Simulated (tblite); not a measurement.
# Run report: C3H11F2NSi2, geometry relaxation

System: C3H11F2NSi2.
Method: GFN2-xTB geometry optimisation, gas phase (tblite 0.8.0).

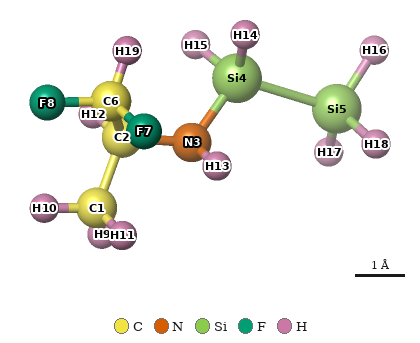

Fig. 1: The starting structure (ball-and-stick view, seen at a tilt; atoms are numbered from 1 in the order of the input).

Results in brief:

- outcome: converged
- total energy: −759.2111 eV
- hardware: 1 CPU thread, shared host
- wall time: 1.2 s
- peak memory: 0.18 GiB

Input:
```
{"job": {"kind": "relax", "xc": "GFN2-xTB", "basis": "xTB"}, "charge": 0, "multiplicity": 1}
C     -1.775100    -1.080300     1.375900
C     -1.206300    -0.543800     0.051100
N      0.203000    -0.132900     0.340200
Si     1.372500     0.219700    -0.861500
Si     3.517000     0.494200    -0.022900
C     -2.122400     0.561400    -0.508300
F     -2.193300     1.599900     0.368600
F     -3.373800     0.096300    -0.664700
H     -1.170200    -1.901500     1.774400
H     -2.801200    -1.466000     1.229500
H     -1.837100    -0.295100     2.139100
H     -1.203300    -1.390900    -0.645000
H      0.158700     0.643300     1.016600
H      0.886700     1.440300    -1.522300
H      1.298000    -0.885000    -1.834600
H      4.454600     0.858300    -1.115300
H      4.014400    -0.743200     0.626600
H      3.534200     1.586700     0.977700
H     -1.766400     0.948000    -1.461600
```

The first line tells a small driver script what to run in tblite; the rest is the geometry in Å.

Launch command:
```bash
OMP_NUM_THREADS=1 python <driver script> task.json out
```

The program's output:
```
step      E/eV     max force
  0    -758.92639    1.922
  1    -759.02160    0.695
  2    -759.05617    0.460
  3    -759.07745    0.351
  4    -759.09701    0.442
  5    -759.11542    0.381
  6    -759.13224    0.319
  7    -759.14589    0.238
  8    -759.15582    0.230
  9    -759.16237    0.153
 10    -759.16736    0.177
 11    -759.17234    0.168
 12    -759.17768    0.180
 13    -759.18212    0.123
 14    -759.18496    0.129
 15    -759.18677    0.103
 16    -759.18810    0.091
 17    -759.18926    0.074
 18    -759.19033    0.085
 19    -759.19144    0.092
 20    -759.19272    0.096
 21    -759.19413    0.111
 22    -759.19544    0.085
 23    -759.19640    0.071
 24    -759.19701    0.059
 25    -759.19745    0.049
 26    -759.19792    0.053
 27    -759.19850    0.082
 28    -759.19915    0.089
 29    -759.19970    0.071
 30    -759.20013    0.057
 31    -759.20052    0.059
 32    -759.20093    0.063
 33    -759.20129    0.054
 34    -759.20156    0.044
 35    -759.20180    0.033
 36    -759.20205    0.048
 37    -759.20231    0.056
 38    -759.20254    0.044
 39    -759.20271    0.033
 40    -759.20286    0.032
 41    -759.20305    0.034
 42    -759.20325    0.032
 43    -759.20346    0.032
 44    -759.20369    0.039
 45    -759.20394    0.045
 46    -759.20423    0.041
 47    -759.20454    0.043
 48    -759.20486    0.036
 49    -759.20516    0.038
 50    -759.20539    0.029
 51    -759.20555    0.027
 52    -759.20568    0.025
 53    -759.20578    0.026
 54    -759.20587    0.025
 55    -759.20597    0.027
 56    -759.20611    0.031
 57    -759.20630    0.037
 58    -759.20651    0.040
 59    -759.20669    0.031
 60    -759.20685    0.029
 61    -759.20700    0.033
 62    -759.20717    0.034
 63    -759.20733    0.034
 64    -759.20746    0.029
 65    -759.20757    0.023
 66    -759.20769    0.027
 67    -759.20782    0.029
 68    -759.20793    0.023
 69    -759.20801    0.021
 70    -759.20810    0.021
 71    -759.20823    0.032
 72    -759.20844    0.047
 73    -759.20868    0.048
 74    -759.20890    0.038
 75    -759.20912    0.035
 76    -759.20942    0.048
 77    -759.20984    0.061
 78    -759.21030    0.060
 79    -759.21060    0.037
 80    -759.21073    0.020
 81    -759.21080    0.019
 82    -759.21088    0.017
 83    -759.21095    0.015
 84    -759.21099    0.013
 85    -759.21102    0.013
 86    -759.21105    0.012
 87    -759.21109    0.014
 88    -759.21113    0.010
```

Trajectory as extended XYZ (Å, eV, eV/Å), 6 of the 89 frames kept, from step=0 to step=88:
```
19
Properties=species:S:1:pos:R:3:forces:R:3 step=0 energy=-758.92639
C    -1.7751   -1.0803    1.3759   -0.7370  -0.1350   0.2450
C    -1.2063   -0.5438    0.0511    1.0630  -0.4390   1.1190
N     0.2030   -0.1329    0.3402   -1.8440   0.4420   0.3130
Si    1.3725    0.2197   -0.8615    0.5090   0.0280  -0.6640
Si    3.5170    0.4942   -0.0229   -0.1520  -0.0620   0.1030
C    -2.1224    0.5614   -0.5083    0.6910  -0.2050   0.5080
F    -2.1933    1.5999    0.3686   -0.0400  -0.0440  -0.1020
F    -3.3738    0.0963   -0.6647   -0.2090  -0.0240  -0.0600
H    -1.1702   -1.9015    1.7744   -0.0150   0.3040  -0.2530
H    -2.8012   -1.4660    1.2295    0.4590   0.1810  -0.0310
H    -1.8371   -0.2951    2.1391    0.1310  -0.1080  -0.2610
H    -1.2033   -1.3909   -0.6450    0.2040   0.3420  -0.1900
H     0.1587    0.6433    1.0166   -0.0280  -0.6890  -0.1700
H     0.8867    1.4403   -1.5223    0.1200   0.1150  -0.3440
H     1.2980   -0.8850   -1.8346   -0.1110   0.0930   0.0640
H     4.4546    0.8583   -1.1153   -0.2220  -0.1000   0.3100
H     4.0144   -0.7432    0.6266   -0.0140   0.3350  -0.1330
H     3.5342    1.5867    0.9777    0.1350  -0.2100  -0.1610
H    -1.7664    0.9480   -1.4616    0.0590   0.1770  -0.2930
19
Properties=species:S:1:pos:R:3:forces:R:3 step=18 energy=-759.19033
C    -1.7765   -1.0954    1.3896    0.0270   0.0130  -0.0200
C    -1.1621   -0.5517    0.1002   -0.0030   0.0090  -0.0020
N     0.1656   -0.0462    0.3229    0.0220   0.0020   0.0230
Si    1.3211    0.2784   -0.9198   -0.0260  -0.0430   0.0010
Si    3.4189    0.4925    0.0065   -0.0050   0.0090  -0.0060
C    -2.0730    0.5460   -0.4815    0.0480  -0.0420  -0.0080
F    -2.1723    1.5879    0.3835   -0.0320  -0.0410  -0.0500
F    -3.3343    0.0920   -0.6858    0.0540   0.0410   0.0220
H    -1.1633   -1.9010    1.7846    0.0140   0.0250  -0.0180
H    -2.7783   -1.4726    1.1966    0.0300   0.0080   0.0060
H    -1.8362   -0.2991    2.1301   -0.0160  -0.0290   0.0030
H    -1.1003   -1.3444   -0.6540   -0.0120   0.0380   0.0000
H     0.1888    0.5406    1.1438    0.0090   0.0270   0.0210
H     0.9749    1.4386   -1.7687   -0.0350   0.0350   0.0050
H     1.1543   -0.8725   -1.8124   -0.0010  -0.0780  -0.0340
H     4.3474    0.8313   -1.0769   -0.0040   0.0040   0.0260
H     3.9672   -0.7117    0.6378   -0.0520   0.0030  -0.0050
H     3.5437    1.5602    1.0055   -0.0240  -0.0080  -0.0060
H    -1.6954    0.9363   -1.4384    0.0060   0.0260   0.0420
19
Properties=species:S:1:pos:R:3:forces:R:3 step=35 energy=-759.20180
C    -1.7526   -1.0975    1.3915    0.0130   0.0000  -0.0110
C    -1.1429   -0.5368    0.1095   -0.0170   0.0210  -0.0120
N     0.1876   -0.0402    0.3286   -0.0100  -0.0130  -0.0060
Si    1.3029    0.2607   -0.9543   -0.0030  -0.0090   0.0070
Si    3.3807    0.4918    0.0010    0.0050   0.0110   0.0000
C    -2.0451    0.5641   -0.4726    0.0110   0.0110   0.0070
F    -2.1855    1.5923    0.4016   -0.0030  -0.0190   0.0260
F    -3.2952    0.1052   -0.7229    0.0300   0.0120  -0.0060
H    -1.1185   -1.8876    1.7828    0.0170  -0.0040   0.0010
H    -2.7413   -1.5023    1.1900    0.0040   0.0160   0.0060
H    -1.8374   -0.3107    2.1392   -0.0120  -0.0050  -0.0120
H    -1.0848   -1.3175   -0.6577   -0.0100  -0.0010   0.0300
H     0.2252    0.5577    1.1418   -0.0130  -0.0080  -0.0150
H     0.9099    1.4026   -1.8088    0.0160   0.0090  -0.0180
H     1.1278   -0.9168   -1.8143    0.0070  -0.0180  -0.0130
H     4.3528    0.8377   -1.0386    0.0020  -0.0070   0.0020
H     3.8774   -0.7274    0.6453   -0.0020   0.0190   0.0020
H     3.4653    1.5559    1.0073   -0.0060  -0.0090   0.0110
H    -1.6361    0.9780   -1.4058   -0.0290  -0.0050   0.0020
19
Properties=species:S:1:pos:R:3:forces:R:3 step=53 energy=-759.20578
C    -1.7335   -1.0953    1.3907    0.0030   0.0040  -0.0020
C    -1.1478   -0.5339    0.0974   -0.0130   0.0200  -0.0110
N     0.1906   -0.0491    0.2907   -0.0120  -0.0050   0.0130
Si    1.3113    0.2273   -0.9928   -0.0040  -0.0030   0.0200
Si    3.3620    0.4960    0.0115    0.0050  -0.0010  -0.0010
C    -2.0508    0.5839   -0.4476   -0.0020   0.0040  -0.0090
F    -2.2127    1.5678    0.4732   -0.0010  -0.0070  -0.0090
F    -3.2926    0.1276   -0.7386    0.0030  -0.0010   0.0120
H    -1.0791   -1.8667    1.7857    0.0110  -0.0130  -0.0110
H    -2.7167   -1.5200    1.2055    0.0010  -0.0010  -0.0130
H    -1.8295   -0.3021    2.1293    0.0070   0.0040   0.0140
H    -1.1164   -1.3110   -0.6740    0.0010   0.0110   0.0020
H     0.2400    0.5564    1.0974    0.0040  -0.0020   0.0060
H     0.9352    1.3564   -1.8728   -0.0040  -0.0070  -0.0130
H     1.1495   -0.9659   -1.8336    0.0030  -0.0090  -0.0010
H     4.3590    0.8481   -1.0019    0.0050  -0.0010   0.0060
H     3.8517   -0.7139    0.6771    0.0100   0.0070   0.0020
H     3.4044    1.5600    1.0217   -0.0060  -0.0050  -0.0070
H    -1.6343    1.0438   -1.3554   -0.0090   0.0040   0.0000
19
Properties=species:S:1:pos:R:3:forces:R:3 step=70 energy=-759.20810
C    -1.7179   -1.0987    1.3792   -0.0060  -0.0020  -0.0120
C    -1.1552   -0.5115    0.0875    0.0000   0.0090  -0.0170
N     0.1861   -0.0349    0.2715   -0.0010  -0.0010   0.0090
Si    1.3225    0.1926   -1.0056    0.0100   0.0000   0.0170
Si    3.3604    0.4966    0.0191    0.0010   0.0020   0.0000
C    -2.0724    0.6089   -0.4308    0.0100   0.0030   0.0020
F    -2.2409    1.5757    0.5063    0.0070  -0.0090   0.0010
F    -3.3108    0.1402   -0.7191    0.0160   0.0080   0.0080
H    -1.0547   -1.8788    1.7419    0.0040   0.0010   0.0080
H    -2.7030   -1.5217    1.2030   -0.0170   0.0020  -0.0080
H    -1.8005   -0.3207    2.1359    0.0110  -0.0100   0.0090
H    -1.1332   -1.2743   -0.6981   -0.0060  -0.0080  -0.0040
H     0.2567    0.5527    1.0890   -0.0130   0.0170  -0.0020
H     0.9520    1.2911   -1.9260    0.0010  -0.0080  -0.0100
H     1.1711   -1.0292   -1.8071    0.0030  -0.0020   0.0000
H     4.3717    0.8561   -0.9780   -0.0120   0.0070   0.0080
H     3.8711   -0.6929    0.7069   -0.0120   0.0040  -0.0050
H     3.3574    1.5685    1.0227    0.0080  -0.0040  -0.0140
H    -1.6701    1.0896   -1.3348   -0.0020  -0.0070   0.0110
19
Properties=species:S:1:pos:R:3:forces:R:3 step=88 energy=-759.21113
C    -1.7064   -1.1235    1.3506    0.0010   0.0010   0.0010
C    -1.1627   -0.4910    0.0713    0.0020  -0.0030   0.0030
N     0.1761   -0.0077    0.2547    0.0050  -0.0050  -0.0040
Si    1.3389    0.1363   -1.0101    0.0040  -0.0040   0.0020
Si    3.3540    0.5171    0.0316   -0.0010  -0.0040  -0.0020
C    -2.0867    0.6445   -0.3950    0.0020   0.0010   0.0010
F    -2.2304    1.5807    0.5765   -0.0030   0.0070   0.0050
F    -3.3327    0.1912   -0.6723    0.0010   0.0010   0.0020
H    -1.0536   -1.9357    1.6581   -0.0080   0.0030   0.0020
H    -2.7081   -1.5112    1.1836    0.0050   0.0000  -0.0060
H    -1.7447   -0.3809    2.1455   -0.0010  -0.0060  -0.0020
H    -1.1460   -1.2291   -0.7370   -0.0050  -0.0010   0.0000
H     0.2328    0.6211    1.0424   -0.0040  -0.0050   0.0010
H     0.9780    1.1554   -2.0209   -0.0040   0.0040   0.0000
H     1.2169   -1.1425   -1.7237   -0.0010  -0.0010   0.0050
H     4.3695    0.8856   -0.9569   -0.0040   0.0020  -0.0030
H     3.8736   -0.6572    0.7376    0.0050   0.0080   0.0030
H     3.3230    1.6031    1.0184   -0.0030  -0.0010  -0.0030
H    -1.7013    1.1530   -1.2908    0.0080   0.0020  -0.0050
```

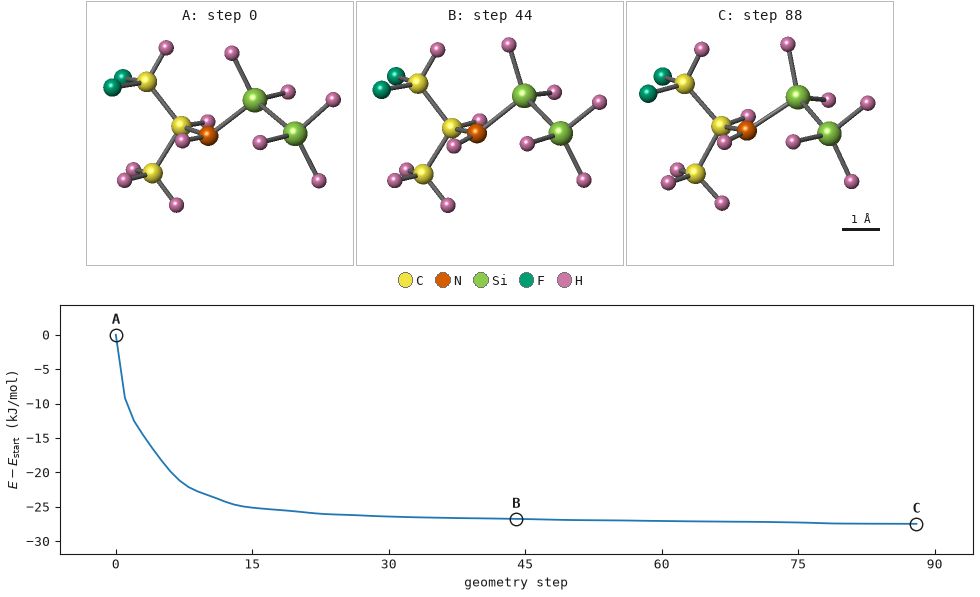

Fig. 2: Frames of the relaxation (ball-and-stick view, seen at a tilt) above the curves, on which the letters mark them (steps are counted from 0).

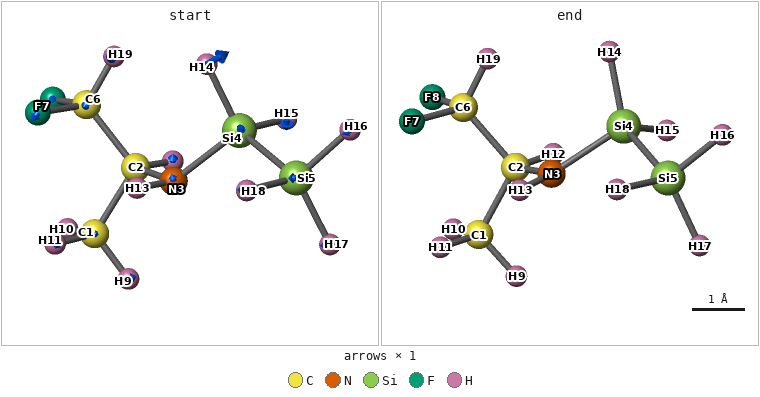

Fig. 3: Before (left) and after (right) the relaxation, at one scale (ball-and-stick view, seen at a tilt). The blue arrows give the displacements, at true length. H14 moves most after the best rigid fit: 0.59 Å. By element the largest moves are H 0.59 Å, F 0.21 Å, Si 0.18 Å, N 0.15 Å, C 0.14 Å. Distances before and after: C2–N3 1.496 → 1.435 Å, N3–H13 1.031 → 1.009 Å, Si5–H16 1.485 → 1.464 Å, C1–H10 1.106 → 1.087 Å. Among the angles that change: Si4–N3–H13 109.6° → 118.8°, N3–Si4–H14 105.1° → 113.2°, N3–Si4–Si5 113.7° → 105.8°. Over 88 geometry steps the energy falls by 27.5 kJ/mol. The largest force component goes from 1.8 to 0.008 eV/Å. (Atoms are counted from 1 in the order of the input.)

Hardware used: one thread of Arm Neoverse N1. The machine was shared with other jobs.
